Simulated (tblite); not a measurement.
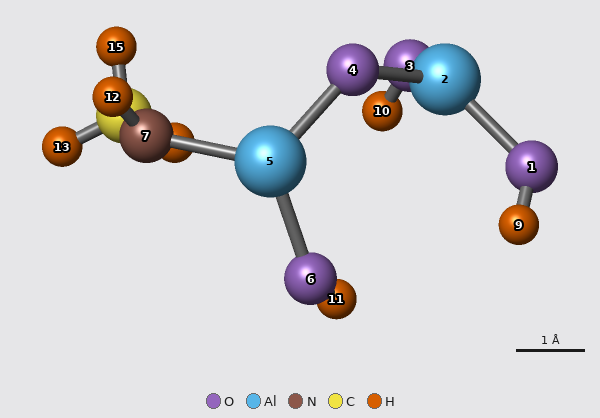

*The structure as given in the input (ball-and-stick view, seen at a tilt; atoms are numbered from 1 in the order of the input). Sticks mark near contacts.*

Bond lengths as drawn: Al–N 1.91 Å, Al–O 1.85 to 1.89 Å, C–H 1.04 to 1.06 Å, C–N 1.45 Å, H–N 1.03 Å and H–O 0.96 to 0.98 Å.

# CH7Al2NO4: geometry relaxation (part 1 of 2)

CH7Al2NO4, computed with GFN2-xTB geometry optimisation, gas phase (tblite 0.8.0).

Input
```
{"job": {"kind": "relax", "xc": "GFN2-xTB", "basis": "xTB"}, "charge": 0, "multiplicity": 1}
O     -2.721932     1.111642     0.967034
Al    -0.901305     0.951615     1.314143
O     -0.413748    -0.298721     2.647201
O      0.222645     1.021316    -0.156790
Al     0.204881    -0.185713    -1.598997
O     -1.419065    -1.073082    -1.873308
N      1.810377    -1.191907    -1.873545
C      2.234463    -2.022886    -0.766875
H     -3.160243     0.761374     0.162976
H     -0.580729    -1.251802     2.626184
H     -1.922520    -1.532351    -1.195656
H      2.584059    -0.714878    -2.367969
H      2.592185    -2.937561    -1.155501
H      1.397919    -2.225112    -0.145327
H      3.008148    -1.579385    -0.240237
```

The first line tells a small driver script what to run in tblite; the rest is the geometry in Å.

Run on 1 CPU thread, shared host.

Launch command:
```bash
OMP_NUM_THREADS=1 python <driver script> task.json out
```

Log
```
step      E/eV     max force
  0    -741.00299    3.045
  1    -741.69527    2.670
  2    -742.92422    1.396
  3    -743.12540    1.327
  4    -743.24265    0.852
  5    -743.30486    0.529
  6    -743.32437    0.366
  7    -743.35453    0.508
  8    -743.37760    0.444
  9    -743.40047    0.457
 10    -743.43115    0.434
 11    -743.46968    0.577
 12    -743.51475    0.712
 13    -743.55972    0.551
 14    -743.58613    0.654
 15    -743.57728    1.034
 16    -743.61355    0.388
 17    -743.62539    0.365
 18    -743.64410    0.345
 19    -743.65103    0.220
 20    -743.65926    0.303
 21    -743.66477    0.418
 22    -743.67106    0.306
 23    -743.68044    0.308
 24    -743.69017    0.321
 25    -743.70279    0.315
 26    -743.71650    0.248
 27    -743.72904    0.415
 28    -743.73297    0.671
 29    -743.74149    0.366
 30    -743.74687    0.186
 31    -743.75744    0.244
 32    -743.76669    0.211
 33    -743.77399    0.282
 34    -743.78051    0.211
 35    -743.78647    0.248
 36    -743.79403    0.342
 37    -743.80228    0.313
 38    -743.81180    0.181
 39    -743.81641    0.236
 40    -743.82232    0.234
 41    -743.83025    0.347
 42    -743.84051    0.371
 43    -743.84845    0.269
 44    -743.85592    0.258
 45    -743.86192    0.241
 46    -743.87619    0.288
 47    -743.88746    0.238
 48    -743.89581    0.203
 49    -743.90137    0.417
 50    -743.90922    0.264
 51    -743.92509    0.284
 52    -743.94281    0.402
 53    -743.96192    0.386
 54    -743.98112    0.405
 55    -743.99638    0.386
 56    -744.01214    0.574
 57    -744.02882    0.463
 58    -744.04257    0.366
 59    -744.05457    0.271
 60    -744.06599    0.290
 61    -744.07838    0.408
 62    -744.08551    0.231
 63    -744.08949    0.208
 64    -744.09262    0.170
 65    -744.09694    0.237
 66    -744.10395    0.355
 67    -744.11346    0.321
 68    -744.12387    0.236
 69    -744.13008    0.279
 70    -744.13405    0.298
 71    -744.13717    0.163
 72    -744.14134    0.235
 73    -744.14708    0.330
 74    -744.15348    0.341
 75    -744.15913    0.226
 76    -744.16388    0.180
 77    -744.16868    0.165
 78    -744.17512    0.173
 79    -744.18128    0.368
 80    -744.18506    0.384
 81    -744.19014    0.177
 82    -744.19254    0.131
 83    -744.19479    0.115
 84    -744.19735    0.138
 85    -744.20177    0.186
 86    -744.20633    0.195
 87    -744.21112    0.146
 88    -744.21407    0.155
 89    -744.21568    0.250
 90    -744.21729    0.095
 91    -744.21863    0.092
 92    -744.21979    0.113
 93    -744.22119    0.088
 94    -744.22286    0.100
 95    -744.22458    0.109
 96    -744.22627    0.126
 97    -744.22791    0.102
 98    -744.23001    0.127
 99    -744.23255    0.174
100    -744.23539    0.189
101    -744.23941    0.186
102    -744.24439    0.237
103    -744.25198    0.212
104    -744.26033    0.272
105    -744.26622    0.185
106    -744.27015    0.179
107    -744.27432    0.202
108    -744.27848    0.168
109    -744.28201    0.208
110    -744.28659    0.229
111    -744.28996    0.272
112    -744.29319    0.181
113    -744.29487    0.384
114    -744.29939    0.155
115    -744.30333    0.159
116    -744.30673    0.262
117    -744.30895    0.257
118    -744.31202    0.141
119    -744.31482    0.275
120    -744.31810    0.174
121    -744.32226    0.149
122    -744.32618    0.147
123    -744.33049    0.160
124    -744.33133    0.257
125    -744.33445    0.132
126    -744.33633    0.149
127    -744.33959    0.188
128    -744.34290    0.148
129    -744.34607    0.177
130    -744.34950    0.160
131    -744.35325    0.134
132    -744.35727    0.163
133    -744.36047    0.120
134    -744.36189    0.243
135    -744.36430    0.158
136    -744.36570    0.090
137    -744.36710    0.102
138    -744.36876    0.141
139    -744.37003    0.111
140    -744.37165    0.093
141    -744.37351    0.097
142    -744.37555    0.118
143    -744.37691    0.128
144    -744.37773    0.089
145    -744.37820    0.050
146    -744.37873    0.046
147    -744.37920    0.065
148    -744.37973    0.071
149    -744.38022    0.058
150    -744.38085    0.068
151    -744.38182    0.079
152    -744.38292    0.108
153    -744.38389    0.087
154    -744.38436    0.040
155    -744.38457    0.030
156    -744.38475    0.039
157    -744.38494    0.040
158    -744.38512    0.039
159    -744.38530    0.046
160    -744.38559    0.057
161    -744.38607    0.059
162    -744.38654    0.045
163    -744.38686    0.034
164    -744.38702    0.033
165    -744.38718    0.038
166    -744.38735    0.042
167    -744.38750    0.030
168    -744.38760    0.037
169    -744.38768    0.024
170    -744.38774    0.031
171    -744.38780    0.030
172    -744.38786    0.023
173    -744.38792    0.020
174    -744.38796    0.020
175    -744.38801    0.020
176    -744.38807    0.019
177    -744.38815    0.021
178    -744.38826    0.029
179    -744.38841    0.033
180    -744.38861    0.048
181    -744.38886    0.042
182    -744.38909    0.039
183    -744.38925    0.029
184    -744.38934    0.049
185    -744.38944    0.044
186    -744.38954    0.035
187    -744.38975    0.019
188    -744.38982    0.021
189    -744.38993    0.027
190    -744.39005    0.031
191    -744.39027    0.037
192    -744.39056    0.049
193    -744.39086    0.047
194    -744.39113    0.044
195    -744.39136    0.046
196    -744.39158    0.037
197    -744.39179    0.035
198    -744.39197    0.033
199    -744.39212    0.025
200    -744.39224    0.024
201    -744.39224    0.024
202    -744.39456    0.207
203    -744.39504    0.237
204    -744.39621    0.110
205    -744.39752    0.104
206    -744.39814    0.188
207    -744.39899    0.077
208    -744.39904    0.157
209    -744.40005    0.051
210    -744.40009    0.137
211    -744.40042    0.056
212    -744.40003    0.111
213    -744.40062    0.115
214    -744.39988    0.217
215    -744.40081    0.025
216    -744.40058    0.136
217    -744.40089    0.025
218    -744.40089    0.022
219    -744.40094    0.011
220    -744.40094    0.024
221    -744.40097    0.011
222    -744.40097    0.013
223    -744.40098    0.002
```

Trajectory as extended XYZ (Å, eV, eV/Å), 14 of the 26 frames kept, from step=0 to step=223
```
15
Properties=species:S:1:pos:R:3:forces:R:3 step=0 energy=-741.00299
O    -2.7219    1.1116    0.9670    1.9780  -0.4530  -0.1790
Al   -0.9013    0.9516    1.3141   -0.5990  -2.7180  -1.2360
O    -0.4137   -0.2987    2.6472   -0.6860   1.4700  -1.7700
O     0.2226    1.0213   -0.1568   -1.6190  -1.4390   0.0120
Al    0.2049   -0.1857   -1.5990   -1.0550  -0.9190   2.1690
O    -1.4191   -1.0731   -1.8733    2.1610   1.2400   0.5750
N     1.8104   -1.1919   -1.8735   -1.4380   1.6600  -1.0460
C     2.2345   -2.0229   -0.7669   -0.6990   0.3020  -0.9840
H    -3.1602    0.7614    0.1630    0.7210   0.6330   0.9740
H    -0.5807   -1.2518    2.6262    0.0840   0.9240  -0.0350
H    -1.9225   -1.5324   -1.1957    0.2620   0.2900  -0.4210
H     2.5841   -0.7149   -2.3680   -0.3440  -0.5300   0.5270
H     2.5922   -2.9376   -1.1555    0.4500  -1.2690  -0.5880
H     1.3979   -2.2251   -0.1453   -0.6020  -0.0790   0.6060
H     3.0081   -1.5794   -0.2402    1.3880   0.8880   1.3960
15
Properties=species:S:1:pos:R:3:forces:R:3 step=18 energy=-743.64410
O    -2.6230    0.8975    0.9308   -0.1240   0.1670  -0.1340
Al   -1.0030    0.5575    1.0821   -0.0300  -0.0030   0.0700
O    -0.4014   -0.3010    2.3519   -0.0350  -0.2130   0.0860
O     0.1090    0.9052   -0.1422   -0.1670   0.0630   0.0130
Al    0.1936   -0.3239   -1.2910    0.0590   0.0620  -0.0600
O    -1.2073   -1.1184   -1.6303   -0.3330  -0.0780  -0.0160
N     1.7261   -1.0717   -1.7865    0.0820  -0.1660  -0.0240
C     2.2647   -1.9901   -0.7884    0.0790  -0.0620   0.0810
H    -3.2130    1.2621    0.2750    0.2260  -0.1000   0.2420
H    -0.4397   -1.0010    2.9916   -0.0250   0.2380  -0.0690
H    -2.0725   -1.5054   -1.6772    0.2030   0.0340  -0.0980
H     2.4467   -0.7513   -2.4140    0.0430   0.0660   0.0090
H     2.6735   -2.8842   -1.2713    0.0210   0.0210  -0.0030
H     1.4395   -2.2857   -0.1398    0.0120  -0.0770   0.0030
H     3.0421   -1.5570   -0.1475   -0.0110   0.0490  -0.1000
15
Properties=species:S:1:pos:R:3:forces:R:3 step=36 energy=-743.79403
O    -2.6349    1.0617    1.1596    0.0840  -0.0040   0.0070
Al   -1.0583    0.5461    1.0988    0.2710  -0.0790   0.1920
O    -0.3793   -0.4140    2.2663   -0.0900  -0.0190   0.2510
O    -0.0006    0.8342   -0.1836   -0.1650   0.0390  -0.0020
Al    0.1158   -0.4072   -1.3125   -0.0070   0.0220  -0.0040
O    -1.3853   -1.0133   -1.6839    0.1280   0.0100   0.0130
N     1.6704   -1.1791   -1.7703    0.0110  -0.0530  -0.0320
C     2.3398   -2.0399   -0.7948    0.0250  -0.0060   0.0070
H    -3.1509    1.4015    0.4434   -0.1790   0.1240  -0.0590
H    -0.5402   -0.7568    3.1392    0.0070   0.0630  -0.2190
H    -1.9213   -1.6823   -2.0808   -0.0510  -0.0870  -0.1280
H     2.3697   -0.6889   -2.3143   -0.0350  -0.0060  -0.0410
H     2.8484   -2.8618   -1.3102    0.0060   0.0120  -0.0300
H     1.5838   -2.4539   -0.1303    0.0210  -0.0460   0.0220
H     3.0779   -1.5137   -0.1835   -0.0280   0.0300   0.0230
15
Properties=species:S:1:pos:R:3:forces:R:3 step=54 energy=-743.98112
O    -2.5789    1.4267    1.5789   -0.0610   0.2990  -0.2660
Al   -1.1494    0.6368    1.2859    0.0310  -0.2600  -0.1050
O    -0.4891   -0.2473    2.5176    0.0930  -0.0780   0.1690
O    -0.3709    0.4646   -0.1997   -0.1260  -0.2100   0.1740
Al   -0.0338   -0.7106   -1.3628   -0.1430   0.1110  -0.2010
O    -1.3473   -1.2543   -2.2234    0.0340  -0.0860  -0.1800
N     1.5869   -1.4083   -1.7640    0.0700   0.0500   0.0840
C     2.4923   -2.0818   -0.8356   -0.0620   0.0030   0.0390
H    -3.1647    1.9429    1.0350    0.0440  -0.0740   0.1240
H    -0.7372   -0.4794    3.4032    0.0450   0.0610  -0.0450
H    -1.5748   -1.8430   -2.9368    0.0330   0.1620   0.2440
H     2.1496   -0.8093   -2.3602   -0.0440   0.0020  -0.0630
H     3.2369   -2.6399   -1.4205   -0.0730   0.0550   0.2030
H     1.9123   -2.7724   -0.2191    0.0760   0.0110  -0.1270
H     3.0034   -1.3922   -0.1552    0.0850  -0.0450  -0.0490
15
Properties=species:S:1:pos:R:3:forces:R:3 step=72 energy=-744.14134
O    -2.4111    1.6193    1.5825    0.0190  -0.0500   0.0090
Al   -1.2636    0.4418    1.3765    0.0000   0.0640   0.0440
O    -0.6197   -0.2902    2.7147    0.0850   0.0020   0.2030
O    -0.6578   -0.0953   -0.0948   -0.0400  -0.0600   0.0510
Al   -0.1235   -0.8992   -1.4737    0.0100   0.0640   0.0370
O    -1.2839   -1.2354   -2.6001    0.0250  -0.0540   0.0160
N     1.5868   -1.4054   -1.7452    0.0040  -0.0830  -0.0210
C     2.5298   -2.0136   -0.8150    0.0410  -0.0130   0.0200
H    -3.0572    2.1952    1.2001    0.0690  -0.0350  -0.0750
H    -0.6232   -0.2014    3.6616   -0.0490  -0.0180  -0.2290
H    -1.5818   -1.8189   -3.2815   -0.0160   0.0560  -0.0720
H     2.1090   -0.8883   -2.4412   -0.0910   0.0730  -0.0460
H     3.3341   -2.4857   -1.3896   -0.0090  -0.0120   0.0800
H     2.0157   -2.7847   -0.2418    0.0010   0.0710   0.0200
H     2.9816   -1.3058   -0.1092   -0.0490  -0.0070  -0.0370
```

Time and hardware: the GFN2-xTB geometry optimisation behind this (15 atoms in its input) took 3.3 s on one thread of Arm Neoverse V1. The machine was shared with other jobs, which can slow a run.
